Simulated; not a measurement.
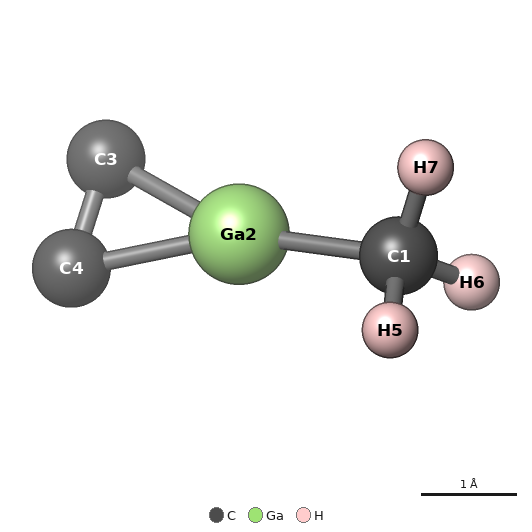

Orthographic view. Atoms fade into the background with distance from the viewer. The geometry was computed by an optimisation with PBE0-D4/def2-TZVP. No frequency run is at hand to confirm it as a minimum.

Write a Z-matrix (Å, degrees) in the order of the atom numbers, with these reference atoms: 2 to 1; 3 to 2, 1; 4 to 3, 2, 1; 5 to 1, 2, 4; 6 to 1, 5, 2; 7 to 1, 6, 5.

```
C  
Ga   1   1.926
C    2   1.926   1   160.6
C    3   1.272   2    70.6   1  -179.9
H    1   1.091   2   109.7   4   -19.2
H    1   1.091   5   109.1   2  -120.5
H    1   1.091   6   109.1   5   119.2
```

A run of the PBE0-D4/def2-TZVP calculation behind this (7 atoms in its input) took 19 s of wall time on 2 threads of Intel Xeon Platinum 8259CL. The host was shared with other jobs. The program was a development build.
